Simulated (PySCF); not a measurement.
# [NdH2]+: relaxation and vibrations of the quartet

The task is one start of a wider search on [NdH2]+: the quartet, from a side-on start. It is relaxed, tested by its Hessian and followed downhill if it is a saddle.

The runs use PySCF 2.14.0; PBE0, basis Nd def2-TZVP with ECP28, H def2-TZVP, scalar-relativistic core potentials, no spin–orbit coupling, density fitting.

### 1 The system as given

3 atoms, charge 1, spin multiplicity 4.

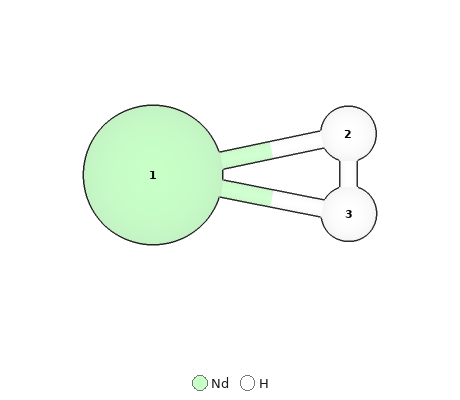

The starting geometry (neodymium light green, hydrogen white); atoms are numbered from 1 in the order of the file.

Z-matrix (Å, degrees; charge 1 multiplicity 4):
```
Nd
H  1 2.1012
H  1 2.1012 2 23.06
```

### 2 Side-on start, quartet: relaxation

The steps below are one call of a driver around PySCF. For each, scf.py gives the equivalent set-up of the SCF; relaxations use the driver's own optimiser. Before each start the driver seeks the lowest SCF state from one or more starting densities and follows internal instabilities, so scf.py alone need not reach the same state.

The program finds C2v symmetry in the start, which this walk keeps.

scf.py reads:

```python
from pyscf import gto, scf, dft
mol = gto.M(atom='''
Nd     0.000000     0.000000    -0.028833
H      0.420000    -0.000000     2.029963
H     -0.420000     0.000000     2.029963''',
    basis={'Nd': 'def2-TZVP', 'H': 'def2-TZVP'},
    ecp={'Nd': 'def2-TZVP'},
    charge=1, spin=3)
mf = dft.UKS(mol, xc='PBE0')
mf.grids.atom_grid = (50, 194)
aux = {'Nd': 'def2-universal-JKFIT', 'H': 'def2-universal-JKFIT'}
mf = mf.density_fit(auxbasis=aux)
mf.kernel()
```

The optimiser's trace:

```csv
step,energy (Eh),change (kJ/mol),largest symmetric gradient (Eh/bohr)
0,-562.210487,0.00,0.02343
1,-562.211683,-3.14,0.01775
2,-562.213421,-7.70,0.00517
3,-562.213741,-8.54,0.00387
4,-562.213849,-8.83,0.00085
5,-562.213851,-8.83,0.00008
```

The walk took 34 s on 4 threads, shared host.

Geometry (Å) and forces (eV/Å) at some steps:

```
step 0
Nd   0.000   0.000  -0.029   0.015  -0.001  -1.205
H    0.420   0.000   2.030   0.354   0.001   0.600
H   -0.420   0.000   2.030  -0.368   0.000   0.605
step 1
Nd   0.000   0.000  -0.048   0.013  -0.001  -0.913
H    0.426   0.000   2.039   0.112   0.001   0.454
H   -0.426   0.000   2.039  -0.125   0.000   0.459
step 3
Nd   0.000   0.000  -0.128   0.010  -0.001  -0.084
H    0.425   0.000   2.080  -0.204   0.001   0.041
H   -0.425   0.000   2.080   0.194   0.000   0.044
step 5
Nd   0.000   0.000  -0.146   0.009  -0.001   0.004
H    0.416   0.000   2.089  -0.009   0.001  -0.003
H   -0.416   0.000   2.089  -0.001   0.000   0.000
```

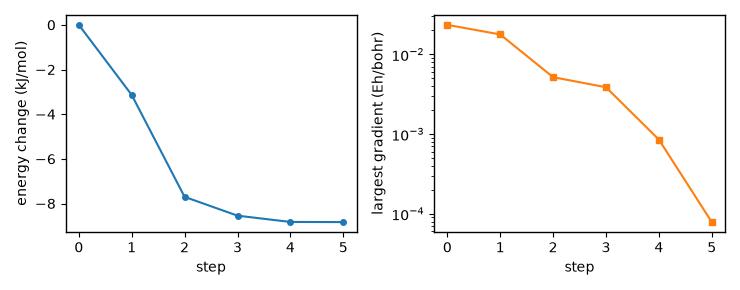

How energy and gradient fall.

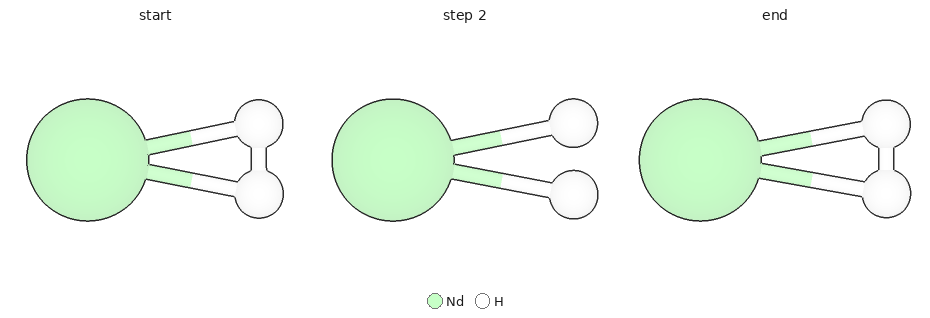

The geometry along the walk, at one scale.

After 5 steps and 8.8 kJ/mol it ends at C2v: H–H 0.832 Å, Nd–H 2.274 Å (×2); H–H–Nd 79.5° (×2), H–Nd–H 21.1°.

### 3 Hessian and properties

The point is checked on the finer grid, and tightened if its gradient asks for it. The Hessian and the dipole derivatives come from central differences of analytic gradients, with steps of 0.01 bohr.

scf.py: that of step 2 with these lines changed.

```diff
@@ -3,3 +3,3 @@
-Nd     0.000000     0.000000    -0.028833
-H      0.420000    -0.000000     2.029963
-H     -0.420000     0.000000     2.029963''',
+Nd    -0.000000     0.000000    -0.031304
+H      0.415979    -0.000000     2.203901
+H     -0.415979     0.000000     2.203901''',
@@ -10 +10 @@
-mf.grids.atom_grid = (50, 194)
+mf.grids.atom_grid = (75, 302)
```

This SCF starts from the last density.

Log of the central SCF (cycles and frontier levels):

```text
init E= -562.213901397848
[... the frontier-level lines of each cycle are left out ...]
cycle= 1 E= -562.21390139903  delta_E= -1.18e-09  |g|= 1.3e-05  |ddm|= 5.19e-05
cycle= 2 E= -562.213901400226  delta_E= -1.2e-09  |g|= 1.31e-05  |ddm|= 5.51e-05
cycle= 3 E= -562.213901400011  delta_E= 2.15e-10  |g|= 1.31e-05  |ddm|= 1.06e-05
cycle= 4 E= -562.213901400256  delta_E= -2.45e-10  |g|= 1.31e-05  |ddm|= 1.2e-05
cycle= 5 E= -562.21390140023  delta_E= 2.59e-11  |g|= 1.31e-05  |ddm|= 1.15e-06
cycle= 6 E= -562.213901391843  delta_E= 8.39e-09  |g|= 1.29e-05  |ddm|= 0.000439
cycle= 7 E= -562.213901392968  delta_E= -1.12e-09  |g|= 1.29e-05  |ddm|= 3.58e-05
cycle= 8 E= -562.213901393329  delta_E= -3.61e-10  |g|= 1.29e-05  |ddm|= 2.09e-05
cycle= 9 E= -562.213901399049  delta_E= -5.72e-09  |g|= 1.29e-05  |ddm|= 0.000181
cycle= 10 E= -562.213901402027  delta_E= -2.98e-09  |g|= 1.29e-05  |ddm|= 9.42e-05
cycle= 11 E= -562.213901404428  delta_E= -2.4e-09  |g|= 1.29e-05  |ddm|= 7.6e-05
cycle= 12 E= -562.213901406569  delta_E= -2.14e-09  |g|= 1.29e-05  |ddm|= 6.79e-05
cycle= 13 E= -562.213901410178  delta_E= -3.61e-09  |g|= 1.29e-05  |ddm|= 0.000115
cycle= 14 E= -562.213901480915  delta_E= -7.07e-08  |g|= 1.28e-05  |ddm|= 0.00226
cycle= 15 E= -562.21390148815  delta_E= -7.24e-09  |g|= 1.28e-05  |ddm|= 0.000232
cycle= 16 E= -562.213901506707  delta_E= -1.86e-08  |g|= 1.28e-05  |ddm|= 0.000596
cycle= 17 E= -562.213901524345  delta_E= -1.76e-08  |g|= 1.28e-05  |ddm|= 0.000568
cycle= 18 E= -562.21390154209  delta_E= -1.77e-08  |g|= 1.28e-05  |ddm|= 0.000571
cycle= 19 E= -562.213901551581  delta_E= -9.49e-09  |g|= 1.28e-05  |ddm|= 0.000305
cycle= 20 E= -562.213901556624  delta_E= -5.04e-09  |g|= 1.28e-05  |ddm|= 0.000162
cycle= 21 E= -562.213901560994  delta_E= -4.37e-09  |g|= 1.28e-05  |ddm|= 0.00014
cycle= 22 E= -562.21390156392  delta_E= -2.93e-09  |g|= 1.28e-05  |ddm|= 9.4e-05
cycle= 23 E= -562.213901565579  delta_E= -1.66e-09  |g|= 1.27e-05  |ddm|= 5.37e-05
cycle= 24 E= -562.213901567637  delta_E= -2.06e-09  |g|= 1.28e-05  |ddm|= 6.66e-05
cycle= 25 E= -562.213901565874  delta_E= 1.76e-09  |g|= 1.28e-05  |ddm|= 5.72e-05
cycle= 26 E= -562.213901563807  delta_E= 2.07e-09  |g|= 1.28e-05  |ddm|= 6.68e-05
cycle= 27 E= -562.213901566312  delta_E= -2.51e-09  |g|= 1.28e-05  |ddm|= 8.11e-05
cycle= 28 E= -562.213901564615  delta_E= 1.7e-09  |g|= 1.28e-05  |ddm|= 5.49e-05
cycle= 29 E= -562.213901564132  delta_E= 4.83e-10  |g|= 1.28e-05  |ddm|= 1.56e-05
cycle= 30 E= -562.213901563061  delta_E= 1.07e-09  |g|= 1.28e-05  |ddm|= 3.44e-05
cycle= 31 E= -562.213901564878  delta_E= -1.82e-09  |g|= 1.28e-05  |ddm|= 5.83e-05
cycle= 32 E= -562.213901565693  delta_E= -8.15e-10  |g|= 1.28e-05  |ddm|= 2.62e-05
cycle= 33 E= -562.213901566969  delta_E= -1.28e-09  |g|= 1.28e-05  |ddm|= 4.12e-05
cycle= 34 E= -562.213901566471  delta_E= 4.98e-10  |g|= 1.28e-05  |ddm|= 1.6e-05
cycle= 35 E= -562.213901565573  delta_E= 8.97e-10  |g|= 1.28e-05  |ddm|= 2.89e-05
cycle= 36 E= -562.213901564927  delta_E= 6.47e-10  |g|= 1.28e-05  |ddm|= 2.09e-05
cycle= 37 E= -562.213901565717  delta_E= -7.91e-10  |g|= 1.28e-05  |ddm|= 2.55e-05
cycle= 38 E= -562.213901565259  delta_E= 4.58e-10  |g|= 1.28e-05  |ddm|= 1.56e-05
cycle= 39 E= -562.213901565161  delta_E= 9.89e-11  |g|= 1.28e-05  |ddm|= 3.21e-06
cycle= 40 E= -562.213901565182  delta_E= -2.17e-11  |g|= 1.28e-05  |ddm|= 1.02e-06
cycle= 41 E= -562.213901566663  delta_E= -1.48e-09  |g|= 1.28e-05  |ddm|= 4.77e-05
cycle= 42 E= -562.213901567487  delta_E= -8.24e-10  |g|= 1.28e-05  |ddm|= 2.68e-05
cycle= 43 E= -562.213901567982  delta_E= -4.96e-10  |g|= 1.28e-05  |ddm|= 1.64e-05
cycle= 44 E= -562.213901567821  delta_E= 1.61e-10  |g|= 1.28e-05  |ddm|= 5.35e-06
cycle= 45 E= -562.213901566642  delta_E= 1.18e-09  |g|= 1.28e-05  |ddm|= 3.78e-05
cycle= 46 E= -562.213901565509  delta_E= 1.13e-09  |g|= 1.28e-05  |ddm|= 3.64e-05
cycle= 47 E= -562.213901565613  delta_E= -1.04e-10  |g|= 1.28e-05  |ddm|= 4.2e-06
cycle= 48 E= -562.213901566596  delta_E= -9.83e-10  |g|= 1.28e-05  |ddm|= 3.19e-05
cycle= 49 E= -562.213901566023  delta_E= 5.72e-10  |g|= 1.28e-05  |ddm|= 1.88e-05
cycle= 50 E= -562.213901566178  delta_E= -1.55e-10  |g|= 1.28e-05  |ddm|= 4.97e-06
cycle= 51 E= -562.213901567565  delta_E= -1.39e-09  |g|= 1.28e-05  |ddm|= 4.5e-05
cycle= 52 E= -562.213901566924  delta_E= 6.41e-10  |g|= 1.28e-05  |ddm|= 2.08e-05
cycle= 53 E= -562.213901567739  delta_E= -8.15e-10  |g|= 1.28e-05  |ddm|= 2.62e-05
cycle= 54 E= -562.213901567923  delta_E= -1.84e-10  |g|= 1.28e-05  |ddm|= 5.97e-06
cycle= 55 E= -562.213901567849  delta_E= 7.36e-11  |g|= 1.28e-05  |ddm|= 2.42e-06
cycle= 56 E= -562.21390156695  delta_E= 8.99e-10  |g|= 1.28e-05  |ddm|= 2.9e-05
cycle= 57 E= -562.213901567083  delta_E= -1.33e-10  |g|= 1.28e-05  |ddm|= 4.76e-06
cycle= 58 E= -562.213901567703  delta_E= -6.21e-10  |g|= 1.28e-05  |ddm|= 1.99e-05
cycle= 59 E= -562.213901567366  delta_E= 3.37e-10  |g|= 1.28e-05  |ddm|= 1.1e-05
cycle= 60 E= -562.213901567649  delta_E= -2.83e-10  |g|= 1.28e-05  |ddm|= 9.16e-06
SCF not converged.
init E= -562.213901397848
cycle= 1 E= -562.213901398391  delta_E= -5.43e-10  |g|= 1.26e-05  |ddm|= 1.82e-05
cycle= 2 E= -562.213901398934  delta_E= -5.43e-10  |g|= 1.25e-05  |ddm|= 1.81e-05
cycle= 3 E= -562.213901400016  delta_E= -1.08e-09  |g|= 1.24e-05  |ddm|= 3.52e-05
cycle= 4 E= -562.213901400886  delta_E= -8.7e-10  |g|= 1.24e-05  |ddm|= 2.85e-05
cycle= 5 E= -562.21390140166  delta_E= -7.74e-10  |g|= 1.24e-05  |ddm|= 2.54e-05
cycle= 6 E= -562.213901401895  delta_E= -2.35e-10  |g|= 1.26e-05  |ddm|= 9.28e-06
cycle= 7 E= -562.213901401934  delta_E= -3.97e-11  |g|= 1.28e-05  |ddm|= 4.54e-06
cycle= 8 E= -562.21390140166  delta_E= 2.75e-10  |g|= 1.31e-05  |ddm|= 8.91e-06
cycle= 9 E= -562.213901401743  delta_E= -8.31e-11  |g|= 1.29e-05  |ddm|= 3.56e-06
cycle= 10 E= -562.213901401596  delta_E= 1.47e-10  |g|= 1.3e-05  |ddm|= 4.74e-06
cycle= 11 E= -562.213901400833  delta_E= 7.62e-10  |g|= 1.37e-05  |ddm|= 2.39e-05
cycle= 12 E= -562.213901400684  delta_E= 1.49e-10  |g|= 1.32e-05  |ddm|= 5.01e-06
cycle= 13 E= -562.213901401282  delta_E= -5.98e-10  |g|= 1.26e-05  |ddm|= 1.9e-05
cycle= 14 E= -562.213901401616  delta_E= -3.34e-10  |g|= 1.26e-05  |ddm|= 1.06e-05
cycle= 15 E= -562.213901402664  delta_E= -1.05e-09  |g|= 1.24e-05  |ddm|= 3.33e-05
cycle= 16 E= -562.213901403473  delta_E= -8.09e-10  |g|= 1.24e-05  |ddm|= 2.58e-05
cycle= 17 E= -562.213901403911  delta_E= -4.38e-10  |g|= 1.25e-05  |ddm|= 1.44e-05
cycle= 18 E= -562.21390140354  delta_E= 3.71e-10  |g|= 1.32e-05  |ddm|= 1.19e-05
cycle= 19 E= -562.213901403837  delta_E= -2.97e-10  |g|= 1.27e-05  |ddm|= 9.73e-06
cycle= 20 E= -562.213901403912  delta_E= -7.51e-11  |g|= 1.28e-05  |ddm|= 3.33e-06
cycle= 21 E= -562.213901404426  delta_E= -5.14e-10  |g|= 1.26e-05  |ddm|= 1.68e-05
cycle= 22 E= -562.213901404733  delta_E= -3.07e-10  |g|= 1.26e-05  |ddm|= 1.08e-05
cycle= 23 E= -562.213901405139  delta_E= -4.06e-10  |g|= 1.26e-05  |ddm|= 1.37e-05
cycle= 24 E= -562.213901405264  delta_E= -1.25e-10  |g|= 1.28e-05  |ddm|= 5.67e-06
cycle= 25 E= -562.21390140572  delta_E= -4.56e-10  |g|= 1.26e-05  |ddm|= 1.48e-05
cycle= 26 E= -562.213901405023  delta_E= 6.97e-10  |g|= 1.35e-05  |ddm|= 2.2e-05
cycle= 27 E= -562.213901404932  delta_E= 9.09e-11  |g|= 1.31e-05  |ddm|= 3.29e-06
cycle= 28 E= -562.213901405725  delta_E= -7.93e-10  |g|= 1.25e-05  |ddm|= 2.52e-05
cycle= 29 E= -562.213901406162  delta_E= -4.36e-10  |g|= 1.26e-05  |ddm|= 1.39e-05
cycle= 30 E= -562.213901406407  delta_E= -2.45e-10  |g|= 1.27e-05  |ddm|= 8.05e-06
cycle= 31 E= -562.213901406739  delta_E= -3.32e-10  |g|= 1.27e-05  |ddm|= 1.08e-05
cycle= 32 E= -562.213901407006  delta_E= -2.68e-10  |g|= 1.27e-05  |ddm|= 9.37e-06
cycle= 33 E= -562.213901406958  delta_E= 4.89e-11  |g|= 1.29e-05  |ddm|= 3.87e-06
cycle= 34 E= -562.213901406962  delta_E= -4.09e-12  |g|= 1.29e-05  |ddm|= 2.91e-06
cycle= 35 E= -562.213901407106  delta_E= -1.45e-10  |g|= 1.28e-05  |ddm|= 5.16e-06
cycle= 36 E= -562.21390140704  delta_E= 6.65e-11  |g|= 1.3e-05  |ddm|= 4.37e-06
cycle= 37 E= -562.213901407147  delta_E= -1.07e-10  |g|= 1.29e-05  |ddm|= 5.52e-06
cycle= 38 E= -562.213901407817  delta_E= -6.7e-10  |g|= 1.25e-05  |ddm|= 2.18e-05
cycle= 39 E= -562.213901408189  delta_E= -3.72e-10  |g|= 1.26e-05  |ddm|= 1.24e-05
cycle= 40 E= -562.213901408521  delta_E= -3.32e-10  |g|= 1.27e-05  |ddm|= 1.12e-05
cycle= 41 E= -562.213901408421  delta_E= 9.97e-11  |g|= 1.3e-05  |ddm|= 4.19e-06
cycle= 42 E= -562.213901408245  delta_E= 1.76e-10  |g|= 1.31e-05  |ddm|= 5.95e-06
cycle= 43 E= -562.213901408179  delta_E= 6.58e-11  |g|= 1.31e-05  |ddm|= 2.94e-06
cycle= 44 E= -562.21390140802  delta_E= 1.59e-10  |g|= 1.31e-05  |ddm|= 5.12e-06
cycle= 45 E= -562.213901407715  delta_E= 3.05e-10  |g|= 1.33e-05  |ddm|= 9.81e-06
cycle= 46 E= -562.213901407677  delta_E= 3.71e-11  |g|= 1.31e-05  |ddm|= 2.33e-06
cycle= 47 E= -562.213901407706  delta_E= -2.84e-11  |g|= 1.3e-05  |ddm|= 1.78e-06
cycle= 48 E= -562.213901408229  delta_E= -5.23e-10  |g|= 1.27e-05  |ddm|= 1.65e-05
cycle= 49 E= -562.213901408357  delta_E= -1.28e-10  |g|= 1.28e-05  |ddm|= 4.64e-06
cycle= 50 E= -562.213901409052  delta_E= -6.94e-10  |g|= 1.26e-05  |ddm|= 2.22e-05
cycle= 51 E= -562.2139014109  delta_E= -1.85e-09  |g|= 1.27e-05  |ddm|= 5.89e-05
cycle= 52 E= -562.213901412612  delta_E= -1.71e-09  |g|= 1.27e-05  |ddm|= 5.44e-05
cycle= 53 E= -562.213901413612  delta_E= -1e-09  |g|= 1.25e-05  |ddm|= 3.19e-05
cycle= 54 E= -562.213901414265  delta_E= -6.53e-10  |g|= 1.25e-05  |ddm|= 2.15e-05
cycle= 55 E= -562.213901414481  delta_E= -2.16e-10  |g|= 1.27e-05  |ddm|= 1.02e-05
cycle= 56 E= -562.213901414501  delta_E= -2.02e-11  |g|= 1.29e-05  |ddm|= 6.93e-06
cycle= 57 E= -562.213901414178  delta_E= 3.23e-10  |g|= 1.33e-05  |ddm|= 1.12e-05
cycle= 58 E= -562.213901413367  delta_E= 8.11e-10  |g|= 1.39e-05  |ddm|= 2.58e-05
cycle= 59 E= -562.213901412954  delta_E= 4.13e-10  |g|= 1.35e-05  |ddm|= 1.35e-05
cycle= 60 E= -562.213901413274  delta_E= -3.2e-10  |g|= 1.29e-05  |ddm|= 1.05e-05
cycle= 61 E= -562.213901412897  delta_E= 3.77e-10  |g|= 1.34e-05  |ddm|= 1.2e-05
cycle= 62 E= -562.213901413682  delta_E= -7.85e-10  |g|= 1.26e-05  |ddm|= 2.5e-05
cycle= 63 E= -562.213901414193  delta_E= -5.11e-10  |g|= 1.27e-05  |ddm|= 1.61e-05
cycle= 64 E= -562.213901414636  delta_E= -4.43e-10  |g|= 1.27e-05  |ddm|= 1.4e-05
cycle= 65 E= -562.213901415266  delta_E= -6.3e-10  |g|= 1.26e-05  |ddm|= 2.02e-05
cycle= 66 E= -562.213901415878  delta_E= -6.13e-10  |g|= 1.26e-05  |ddm|= 1.97e-05
cycle= 67 E= -562.213901415918  delta_E= -3.98e-11  |g|= 1.3e-05  |ddm|= 2.31e-06
cycle= 68 E= -562.213901416681  delta_E= -7.62e-10  |g|= 1.26e-05  |ddm|= 2.55e-05
cycle= 69 E= -562.213901417036  delta_E= -3.56e-10  |g|= 1.27e-05  |ddm|= 1.52e-05
cycle= 70 E= -562.213901417478  delta_E= -4.42e-10  |g|= 1.27e-05  |ddm|= 1.71e-05
cycle= 71 E= -562.213901417288  delta_E= 1.9e-10  |g|= 1.31e-05  |ddm|= 1.06e-05
cycle= 72 E= -562.21390141792  delta_E= -6.33e-10  |g|= 1.27e-05  |ddm|= 2.11e-05
cycle= 73 E= -562.213901417657  delta_E= 2.63e-10  |g|= 1.33e-05  |ddm|= 1.04e-05
cycle= 74 E= -562.213901416245  delta_E= 1.41e-09  |g|= 1.5e-05  |ddm|= 4.56e-05
cycle= 75 E= -562.213901415719  delta_E= 5.26e-10  |g|= 1.39e-05  |ddm|= 1.7e-05
cycle= 76 E= -562.213901415017  delta_E= 7.02e-10  |g|= 1.41e-05  |ddm|= 2.27e-05
cycle= 77 E= -562.213901413862  delta_E= 1.15e-09  |g|= 1.47e-05  |ddm|= 3.69e-05
cycle= 78 E= -562.213901412737  delta_E= 1.13e-09  |g|= 1.48e-05  |ddm|= 3.61e-05
cycle= 79 E= -562.213901409612  delta_E= 3.13e-09  |g|= 1.84e-05  |ddm|= 9.7e-05
cycle= 80 E= -562.213901413812  delta_E= -4.2e-09  |g|= 1.45e-05  |ddm|= 0.000133
SCF not converged.
macro= 0  E= -562.213901381741  delta_E= 3.20717e-08  |g|= 1.45493e-05  1 KF 6 JK
macro= 1  E= -562.213902142792  delta_E= -7.61051e-07  |g|= 0.000118903  1 KF 5 JK
macro= 2  E= -562.213903864301  delta_E= -1.72151e-06  |g|= 0.00041638  4 KF 26 JK
macro= 3  E= -562.213905051153  delta_E= -1.18685e-06  |g|= 6.42351e-05  4 KF 35 JK
macro= 4  E= -562.213905076623  delta_E= -2.54691e-08  |g|= 4.12827e-05  3 KF 33 JK
macro= 5  E= -562.21390510398  delta_E= -2.73573e-08  |g|= 4.75747e-05  4 KF 36 JK
macro= 6  E= -562.213905106651  delta_E= -2.67107e-09  |g|= 1.03317e-05  2 KF 9 JK
macro= 7  E= -562.213905120247  delta_E= -1.35959e-08  |g|= 3.26893e-05  3 KF 29 JK
macro= 8  E= -562.213905120304  delta_E= -5.68434e-11  |g|= 4.07893e-06  1 KF 5 JK
macro X = 9  E=-562.213905120304  |g|= 4.07893e-06  total 24 KF 194 JK
converged SCF energy = -562.213905120304  <S^2> = 4.7537288  2S+1 = 4.4738032
```

The whole step took 3.2 min.

Geometry: C2v; H–H 0.832 Å, Nd–H 2.274 Å (×2); H–H–Nd 79.5° (×2), H–Nd–H 21.1°.

Harmonic modes (main isotopes):

```
ω (cm⁻¹)  IR (km/mol)
     755         71.9
    1160         88.6
    2975         1655
```

All wavenumbers are real: a minimum.

The SCF density has lower symmetry than the nuclear frame, so the modes carry no labels.

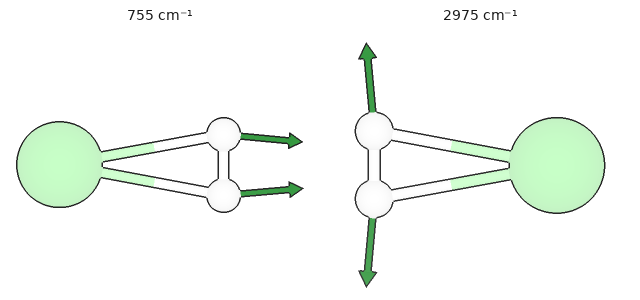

Displacements of 2 of the modes, as arrows (one member where a mode is degenerate).

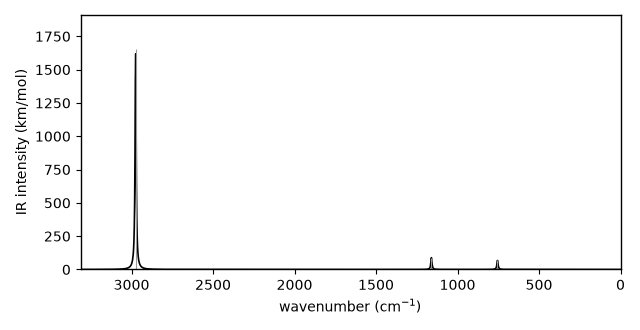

The harmonic infrared spectrum (widths in cm⁻¹). Lines are broadened to a width of 8 cm⁻¹ (Lorentzian).

Constants and moments:

| Item | Value |
| --- | --- |
| Dipole moment about the centre of mass | 2.31 D |
| Highest occupied level | -7.92 eV |
| Lowest empty level | -6.35 eV |
| Rotational constants | 48.33, 1.698, 1.64 cm⁻¹ |
| Zero-point energy | 29.2 kJ/mol |
| Principal polarisabilities | 18.0, 30.4, 68.8 bohr³ |
| Principal traceless quadrupole moments about the centre of mass | -3.45, -0.83, 4.27 D Å |
| Entropy at 298.15 K and 1 bar (electronic part: spin only) | 241.2 J/(mol K) |
| Heat capacity Cp at 298.15 K | 37.3 J/(mol K) |
| Enthalpy at 298.15 K above 0 K | 10.21 kJ/mol |
| Rotational symmetry number | 2 |
| Spin squared ⟨S²⟩ | 4.754 |

Populations by atom (charges in e):

```
atom  Mulliken  Löwdin  polar tensor  spin (Mulliken)  Mayer order to Nd1
 Nd1      1.02    0.92          1.08             3.23                   –
H2,3     -0.01    0.04         -0.04            -0.12                0.38
```

Mulliken populations on Nd1 (outside its core potential): s 4.06, p 12.07, d 10.84, f 4.01.

### 4 Results

| quantity | value |
| --- | --- |
| minimum | broken-symmetry (Ms = 3/2), C2v |
| geometry | H–H 0.832 Å, Nd–H 2.274 Å (×2); H–H–Nd 79.5° (×2), H–Nd–H 21.1° |
| wavenumbers (cm⁻¹) | 755, 1160, 2975 |
| dipole moment (centre of mass) | 2.31 D |
| highest occupied, lowest empty level (either spin) | -7.92, -6.35 eV |
| polar-tensor charge of Nd1 | +1.08 e |
| zero-point energy | 29.2 kJ/mol |
| entropy at 298.15 K | 241.2 J/(mol K) |
| ⟨S²⟩ | 4.754 |

What this shows: The side-on start keeps its C2v symmetry and ends in a minimum. The determinant is spin-contaminated (⟨S²⟩ = 4.75 against 3.75), so it is no pure spin state. In the infrared the band at 2975 cm⁻¹ leads. Only this shape and spin were tried, so other structures or states may lie lower. The determinant is spin-contaminated (⟨S²⟩ = 4.75, pure value 3.75). The SCF density has lower symmetry than the nuclear frame. One determinant may miss the lowest occupation of an open d or f shell. Spin–orbit coupling, left out here, can matter for elements this heavy.

The search up to here took 4.4 min.
